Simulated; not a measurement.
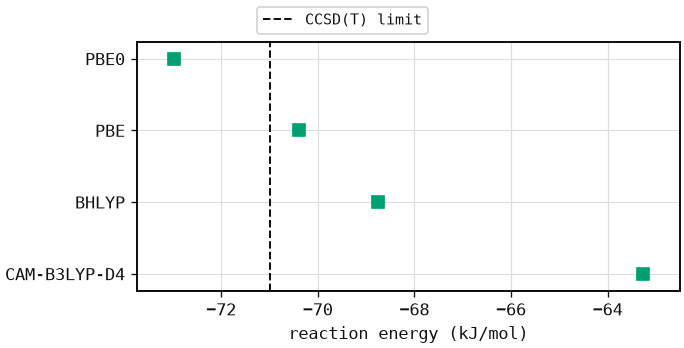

Electronic reaction energy of AlNH₃OF ([NH2][Al]([OH])[F]) + HBr (Br) → AlHOBrF ([OH][Al]([F])[Br]) + NH₃ (N) (SMILES in brackets) at several levels (functionals in def2-TZVPP unless a basis is named), isolated molecules at PBE0-D4 triple-zeta geometries, minima by their frequencies, no zero-point or thermal terms. The line is frozen-core CCSD(T) at the basis limit (MP2 extrapolated from triple and quadruple zeta, plus CCSD(T) less MP2 in a smaller set). No dispersion term is added to PBE0, PBE and BHLYP.

Question: What range do the values span, the line included?

Answer: From −73.0 kJ/mol (PBE0) to −63.3 kJ/mol (CAM-B3LYP-D4).

Question: Give the values.

Answer:
```csv
level,kJ/mol,less CCSD(T) limit
PBE0,−73.0,−2.0
PBE,−70.4,0.6
BHLYP,−68.7,2.2
CAM-B3LYP-D4,−63.3,7.7
CCSD(T) limit,−71.0,0.0
```

Known limits of this run: no scalar relativity up to krypton; outer-core shells are correlated without core-valence functions, which makes the correlated values less sure.
